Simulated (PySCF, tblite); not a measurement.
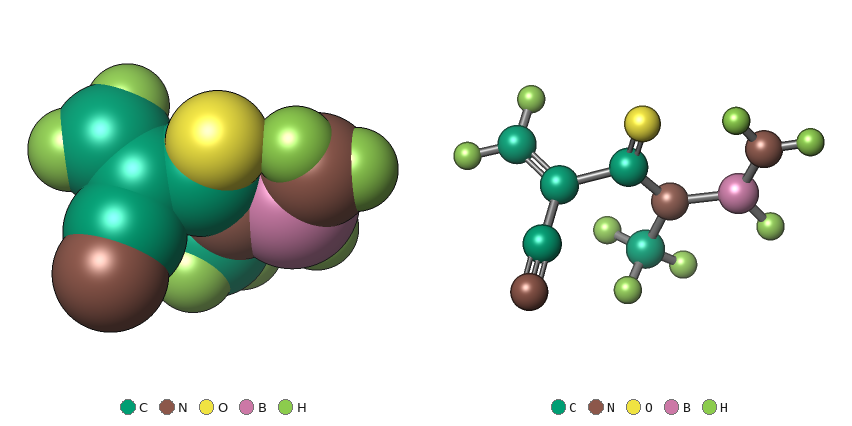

Both panels show the same species.

Computed geometry: GFN2-xTB optimisation. A GFN2-xTB frequency run at this geometry shows a minimum.

Which formula does it have?

Answer. C₅H₈BN₃O, 18 atoms: 5 carbon, 8 hydrogen, 1 boron, 3 nitrogen and 1 oxygen.

Does it have rings?

Answer. It has no ring.

Give a SMILES string for it.

Answer. C=C(C#N)C(=O)N(C)BN

How many bonds of each kind are drawn?

Answer. 5 C–H, 3 C–C, 3 C–N, 2 B–N, 2 N–H, 1 C–O, 1 B–H.

Name some functional groups or characteristic bonds that it holds.

Answer. Among them: amide, nitrile, alkene, B–H bond.

More results for the same structure follow; atom numbers are the same in all pictures, views and colours differ.

### Electronic properties

A GFN2-xTB frequency run at this geometry shows a minimum. Level of theory: PBE0/pcSseg-1, gas phase (PySCF 2.14.0).

Estimate the LUMO energy (Kohn–Sham orbital).

Answer. −1.90 eV.

What is the dipole moment?

Answer. 3.64 D.

Give the HOMO energy (Kohn–Sham orbital) at this level.

Answer. −7.68 eV.

### NMR shielding

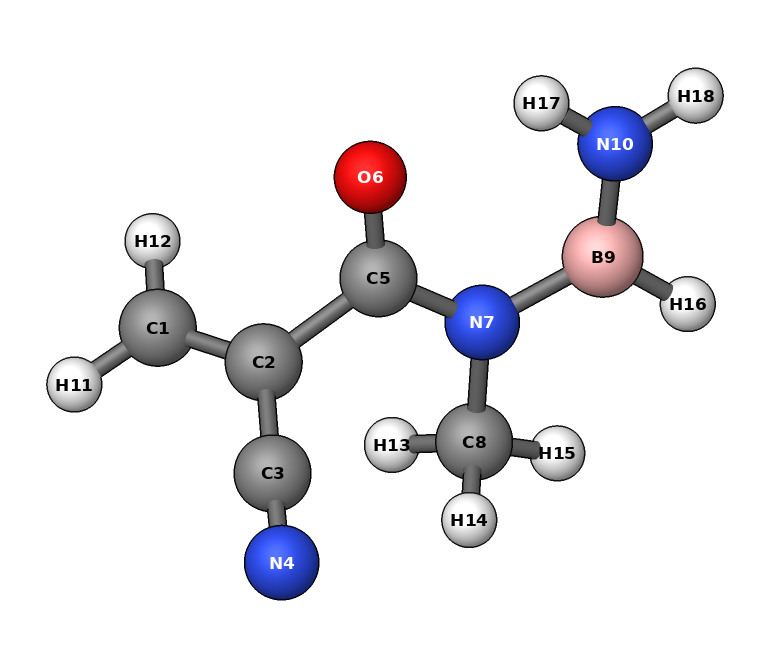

A GFN2-xTB frequency run at this geometry shows a minimum. Level of theory: GIAO PBE0/pcSseg-1 NMR shielding, non-relativistic, gas phase (PySCF 2.14.0). Principal shieldings σ11 ≤ σ22 ≤ σ33, span Ω = σ33 − σ11, skew κ = 3(σiso − σ22)/Ω.

Give the shielding tensors of the B atoms.

```json
{"atom": "B9", "σ11": "38.3", "σ22": "80.1", "σ33": "100.7", "σiso": "73.0", "Ω": "62.4", "κ": "−0.34"}
```

Shieldings and span in ppm.

### Bond orders

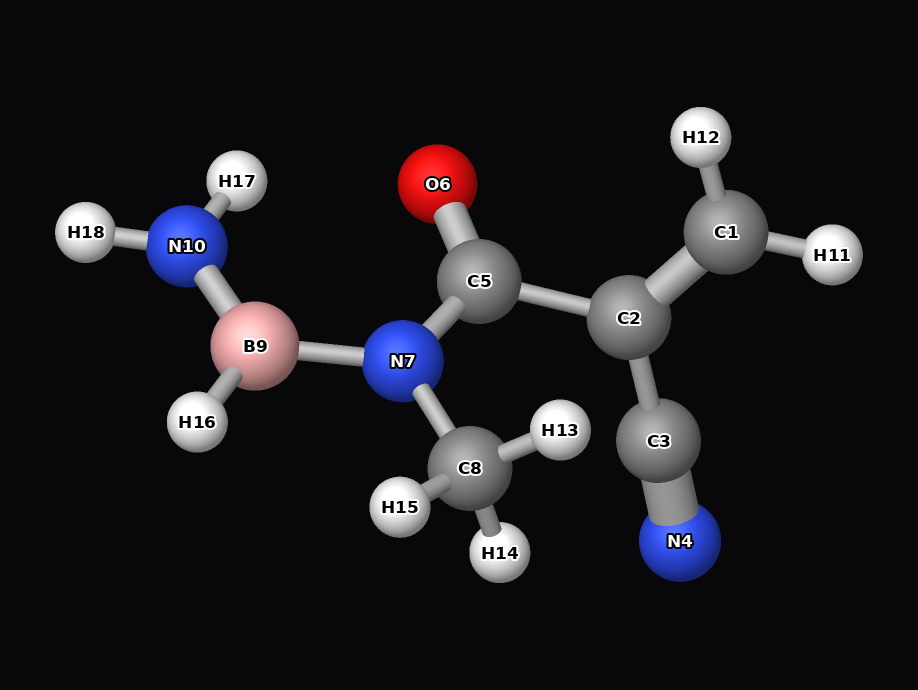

The thickness of each stick grows with its Mayer bond order. A GFN2-xTB frequency run at this geometry shows a minimum. Method: PBE0/pcSseg-1 (PySCF 2.14.0).

Which bond between heavy atoms has the highest Mayer bond order?

Answer. C3–N4, 2.99, at a length of 1.147 Å.

List the Mayer bond orders of C1–C2, C2–C3, C2–C5, C3–N4, C5–O6, C5–N7, N7–C8, N7–B9, B9–N10 (bonds between heavy atoms, one of each equivalent set).

```
  bond  Mayer order  length (Å)
 C1–C2         1.93       1.331
 C2–C3         1.01       1.412
 C2–C5         0.88       1.519
 C3–N4         2.99       1.147
 C5–O6         1.91       1.217
 C5–N7         1.14       1.353
 N7–C8         0.94       1.454
 N7–B9         0.94       1.465
B9–N10         1.42       1.374
```

The geometry is semi-empirical. Around B such bond lengths and angles can be off by a tenth of an ångström or more and by several degrees, and values that hang on the shape move with them.

Wall time with 18 atoms in the input: PBE0/pcSseg-1 NMR shielding in PySCF, 75 s, on one thread of Arm Neoverse N1. The hosts were shared, so the times are rough.
